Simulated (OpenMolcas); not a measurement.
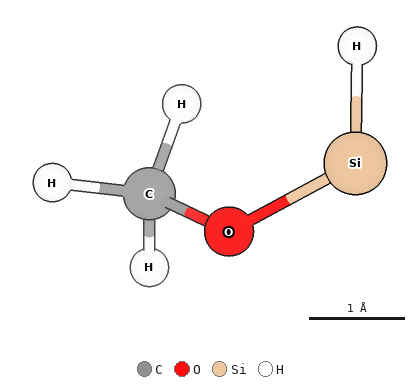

*The input geometry (ball-and-stick view, seen at a tilt).*

CH4OSi: excited-state calculation (part 1 of 3)

System: CH4OSi, SMILES CO[SiH].
Method: MC-PDFT (tOPBE)/ANO-R1, sfX2C (OpenMolcas 26.06).

The geometry comes from this level: PBE0-D4/def2-TZVP.

What the program printed:
```
--- Start Module: gateway ---

                                              &GATEWAY

                       available to each process: 1.9 GB of memory, 1 thread

++    Symmetry information:
      ---------------------

                    Character Table for C1

                             E
                    a        1  x, y, xy, Rz, z, xz, Ry, yz, Rx, I
--

++    Basis set information:
      ----------------------

      Basis set label: C.ANO-R...3S2P1D.

      Electronic valence basis set:
      ------------------
      Associated Effective Charge   6.000000 au
      Associated Actual Charge      6.000000 au
      Nuclear Model: Finite nucleus - Gaussian distribution
        Gaussian exponent, Xi/bohr**(-2):  6.80775E+08

      Shell  nPrim  nBasis  Cartesian Spherical Contaminant
         s      12       3        X
         p       7       2        X
         d       3       1                 X

      Basis set label: O.ANO-R...3S2P1D.

      Electronic valence basis set:
      ------------------
      Associated Effective Charge   8.000000 au
      Associated Actual Charge      8.000000 au
      Nuclear Model: Finite nucleus - Gaussian distribution
        Gaussian exponent, Xi/bohr**(-2):  5.86314E+08

      Shell  nPrim  nBasis  Cartesian Spherical Contaminant
         s      13       3        X
         p       8       2        X
         d       4       1                 X

      Basis set label: SI.ANO-R...4S3P1D.

      Electronic valence basis set:
      ------------------
      Associated Effective Charge  14.000000 au
      Associated Actual Charge     14.000000 au
      Nuclear Model: Finite nucleus - Gaussian distribution
        Gaussian exponent, Xi/bohr**(-2):  4.34677E+08

      Shell  nPrim  nBasis  Cartesian Spherical Contaminant
         s      16       4        X
         p      11       3        X
         d       7       1                 X

      Basis set label: H.ANO-R...2S1P.

      Electronic valence basis set:
      ------------------
      Associated Effective Charge   1.000000 au
      Associated Actual Charge      1.000000 au
      Nuclear Model: Finite nucleus - Gaussian distribution
        Gaussian exponent, Xi/bohr**(-2):  2.12482E+09

      Shell  nPrim  nBasis  Cartesian Spherical Contaminant
         s       7       2        X
         p       4       1        X
--

++    Molecular structure info:
      -------------------------

                    ************************************************
                    **** Cartesian Coordinates / bohr, angstrom ****
                    ************************************************

     Center  Label                x              y              z                     x              y              z
        1      C1              -0.968296       0.917462      -0.639672             -0.512400       0.485500      -0.338500
        2      O2              -0.837527      -0.843763       1.356067             -0.443200      -0.446500       0.717600
        3      SI3              1.505923      -2.621617       2.324174              0.796900      -1.387300       1.229900
        4      H4              -2.449841       0.341662      -1.956811             -1.296400       0.180800      -1.035500
        5      H5               0.838660       1.034625      -1.641605              0.443800       0.547500      -0.868700
        6      H6              -1.453766       2.773173       0.123588             -0.769300       1.467500       0.065400
        7      H7               3.480309      -1.730233       0.347899              1.841700      -0.915600       0.184100

                    ***************************************
                    *    InterNuclear Distances / bohr    *
                    ***************************************

               1 C1            2 O2            3 SI3           4 H4            5 H5            6 H6
    1 C1       0.000000
    2 O2       2.664956        0.000000
    3 SI3      5.237483        3.096732        0.000000
    4 H4       2.064310        3.870395        6.538802        0.000000
    5 H5       2.069465        3.914586        5.435140        3.375469        0.000000
    6 H6       2.064440        3.870527        6.534990        3.351488        3.375452        0.000000
    7 H7       5.270262        4.521718        2.932308        6.691122        4.310553        6.684017

               7 H7
    7 H7       0.000000

                    *******************************************
                    *    InterNuclear Distances / angstrom    *
                    *******************************************

               1 C1            2 O2            3 SI3           4 H4            5 H5            6 H6
    1 C1       0.000000
    2 O2       1.410234        0.000000
    3 SI3      2.771556        1.638720        0.000000
    4 H4       1.092386        2.048125        3.460185        0.000000
    5 H5       1.095114        2.071510        2.876152        1.786221        0.000000
    6 H6       1.092454        2.048195        3.458168        1.773531        1.786212        0.000000
    7 H7       2.788903        2.392790        1.551711        3.540789        2.281047        3.537029

               7 H7
    7 H7       0.000000

                    **************************************
                    *    Valence Bond Angles / degree    *
                    **************************************
                          Atom centers                 Phi
                      2 O2       1 C1       4 H4       109.19
                      2 O2       1 C1       5 H5       110.92
                      2 O2       1 C1       6 H6       109.19
                      4 H4       1 C1       5 H5       109.48
                      4 H4       1 C1       6 H6       108.53
                      5 H5       1 C1       6 H6       109.48
--

            Nuclear Potential Energy            101.06990445 au

--- Stop Module: gateway /rc=_RC_ALL_IS_WELL_ ---

--- Start Module: seward ---

                                              &SEWARD

                       available to each process: 1.9 GB of memory, 1 thread

               SEWARD will generate:
                  Multipole Moment integrals up to order  2
                  Kinetic Energy integrals
                  Nuclear Attraction integrals (finite nuclei - Gaussian type)
                  One-Electron Hamiltonian integrals
                  Velocity integrals
                  Relativistic X2C integrals
                  Orbital angular momentum around (  0.2922  -1.2232   1.2647 )
                  Velocity quadrupole around (  0.2922  -1.2232   1.2647 )
                  Atomic mean-field integrals
                  Two-Electron Repulsion integrals

                   Integrals are discarded if absolute value <: 1.00E-14
                   Integral cutoff threshold is set to       <: 1.00E-16

            Nuclear Potential Energy            101.06990445 au

      Basis set specifications :
      Symmetry species         a
      Basis functions           66

--- Stop Module: seward /rc=_RC_ALL_IS_WELL_ ---
--- Module seward spent 3 seconds ---

--- Start Module: rasscf ---

                                              &RASSCF

                       available to each process: 1.9 GB of memory, 1 thread

      Header of the ONEINT file:
      --------------------------

      OrdInt status: non-squared

      Cartesian coordinates in angstrom:
      -----------------------------------------------------
      No.  Label        X            Y            Z
      -----------------------------------------------------
       1   C1        -0.51240000   0.48550000  -0.33850000
       2   O2        -0.44320000  -0.44650000   0.71760000
       3   SI3        0.79690000  -1.38730000   1.22990000
       4   H4        -1.29640000   0.18080000  -1.03550000
       5   H5         0.44380000   0.54750000  -0.86870000
       6   H6        -0.76930000   1.46750000   0.06540000
       7   H7         1.84170000  -0.91560000   0.18410000
      -----------------------------------------------------
      Nuclear repulsion energy =  101.06990445

++    Wave function specifications:
      -----------------------------

      Number of closed shell electrons          28
      Number of electrons in active shells       4
      Max number of holes in RAS1 space          0
      Max nr of electrons in RAS3 space          0
      Number of inactive orbitals               14
      Number of active orbitals                  5
      Number of secondary orbitals              47
      Spin quantum number                      0.0
      State symmetry                             1
--

++    Orbital specifications:
      -----------------------

      Symmetry species                           1
                                                 a
      Frozen orbitals                            0
      Inactive orbitals                         14
      Active orbitals                            5
      RAS1 orbitals                              0
      RAS2 orbitals                              5
      RAS3 orbitals                              0
      Secondary orbitals                        47
      Deleted orbitals                           0
      Number of basis functions                 66
--

++    CI expansion specifications:
      ----------------------------

      Number of CSFs                            50
      Number of spin combinations               55
      Number of determinants                   100
      Number of root(s) required                 6
      Root chosen for geometry opt.              6
      CI roots used                              1     2     3     4     5     6
      weights                                0.167 0.167 0.167 0.167 0.167 0.167
      highest root included in the CI            6
      max. size of the explicit Hamiltonian     50
--

++    Optimization specifications:
      ----------------------------

      RASSCF algorithm: Conventional
      Maximum number of macro iterations       200
      Maximum number of SX iterations          100
      Threshold for RASSCF energy            1.000E-08
      Threshold for max MO rotation          1.000E-01
      Threshold for max BLB element          1.000E-04
      Level shift parameter                  5.000E-01
      Make Quasi-Newton update
--

      The MO-coefficients are taken from the file:
      step2.RasOrb
      Title: RASSCF average (pseudo-natural) orbitals

      Total molecular charge    0.00

      ************************************************************************************************************************
      *                                            Wave function control section                                             *
      ************************************************************************************************************************

                                         RASSCF iterations: Energy and convergence statistics
                                         ----------------------------------------------------

          iter iter root      energy       change     param      element    value   shift minimum  type update hh:mm:ss
 Nr of preliminary CI iterations:   1
        1   1    3    0  -404.46872270    0.00E+00   3.60E-05   14  15 1 -4.20E-06   0.41   0.00    SX    NO    0:00:00
        2   1    3    0  -404.46872270   -6.80E-10   3.67E-05   14  15 1 -4.28E-06   0.41   0.00    SX    NO    0:00:00
        3   1    3    0  -404.46872270   -5.07E-10   3.75E-05   14  15 1 -4.36E-06   0.41   0.00    SX    NO    0:00:00
        4   1    3    0  -404.46872270   -4.53E-10   3.82E-05   14  15 1 -4.45E-06   0.41   0.00    SX    NO    0:00:00
      Convergence after  4 iterations
        5   1    3    0  -404.46872270   -4.38E-10   3.82E-05   14  15 1 -4.54E-06   0.41   0.00    SX    NO    0:00:00

      ************************************************************************************************************************
                                                      Wave function printout:
                       occupation of active orbitals, and spin coupling of open shells (u,d: Spin up or down)
      ************************************************************************************************************************

      Note: transformation to natural orbitals
      has been made, which may change the order of the CSFs.

      printout of CI-coefficients larger than  0.05 for root  1
      energy=    -404.689086
      conf/sym  11111     Coeff  Weight
             1  22000  -0.98757 0.97530
             3  2u0d0   0.06516 0.00425
             8  20200   0.11300 0.01277

      printout of CI-coefficients larger than  0.05 for root  2
      energy=    -404.542153
      conf/sym  11111     Coeff  Weight
             2  2ud00   0.99175 0.98357
            11  20u0d   0.10074 0.01015

      printout of CI-coefficients larger than  0.05 for root  3
      energy=    -404.425279
      conf/sym  11111     Coeff  Weight
             3  2u0d0   0.33782 0.11412
             4  2u00d  -0.84176 0.70856
             5  u2d00  -0.32030 0.10259
             8  20200  -0.22066 0.04869
            17  udu0d   0.06057 0.00367
            20  02200  -0.07140 0.00510
            27  uud0d  -0.11376 0.01294
            39  0u20d  -0.05333 0.00284

      printout of CI-coefficients larger than  0.05 for root  4
      energy=    -404.402560
      conf/sym  11111     Coeff  Weight
             3  2u0d0  -0.23690 0.05612
             4  2u00d   0.06693 0.00448
             5  u2d00  -0.74144 0.54973
             8  20200   0.57864 0.33482
            20  02200  -0.16812 0.02826
            27  uud0d  -0.12873 0.01657

      printout of CI-coefficients larger than  0.05 for root  5
      energy=    -404.390285
      conf/sym  11111     Coeff  Weight
             1  22000   0.09776 0.00956
             3  2u0d0   0.87394 0.76377
             4  2u00d   0.24173 0.05844
             8  20200   0.38340 0.14700
            15  udud0  -0.07910 0.00626
            26  uudd0   0.06718 0.00451
            37  0u2d0   0.05187 0.00269

      printout of CI-coefficients larger than  0.05 for root  6
      energy=    -404.362973
      conf/sym  11111     Coeff  Weight
             1  22000   0.09218 0.00850
             3  2u0d0  -0.19615 0.03847
             4  2u00d  -0.45815 0.20990
             5  u2d00   0.52323 0.27377
             8  20200   0.66674 0.44455
            13  20002  -0.07899 0.00624
            20  02200   0.10984 0.01207
            35  u0d02   0.05775 0.00333

      Natural orbitals and occupation numbers for root  1
      sym 1:   1.994674   1.967291   0.030723   0.001169   0.006143

      Natural orbitals and occupation numbers for root  2
      sym 1:   1.995186   1.001391   0.997871   0.000042   0.005511

      Natural orbitals and occupation numbers for root  3
      sym 1:   1.871987   1.070042   0.225337   0.001451   0.831184

      Natural orbitals and occupation numbers for root  4
      sym 1:   1.501547   1.256002   1.168045   0.065961   0.008446

      Natural orbitals and occupation numbers for root  5
      sym 1:   1.989008   1.049638   0.304771   0.651131   0.005451

      Natural orbitals and occupation numbers for root  6
      sym 1:   1.739287   0.839284   1.149711   0.005782   0.265935

      ************************************************************************************************************************
      *                                                    Final results                                                     *
      ************************************************************************************************************************

++    Final optimization conditions:
      ------------------------------

      Average CI energy                            -404.46872270
      RASSCF energy for state  6                   -404.36297335
      Super-CI energy                                -0.00000000
      RASSCF energy change                           -0.00000000
      Max change in MO coefficients               3.161E-05
      Max non-diagonal density matrix element     3.820E-05
      Maximum BLB matrix element                 -4.538E-06
      (orbital pair  14,  15 in symmetry   1)
      Norm of electronic gradient            6.062E-02
--

      Final state energy(ies):
      ------------------------

::    RASSCF root number  1 Total energy:   -404.68908621
::    RASSCF root number  2 Total energy:   -404.54215332
::    RASSCF root number  3 Total energy:   -404.42527860
::    RASSCF root number  4 Total energy:   -404.40255952
::    RASSCF root number  5 Total energy:   -404.39028519
::    RASSCF root number  6 Total energy:   -404.36297335
      Von Neumann Entropy (Root   1) =  0.15170

      Mulliken population analysis for root number:  1
      -----------------------------------------------
```

Run time: the OpenMolcas run behind this (7 atoms in its input) took 9.3 s (wall time) on one thread of Intel Xeon 6975P-C (Granite Rapids). The command was `pymolcas step8.input > step8.log`. The host was shared with other jobs, which can slow a run.
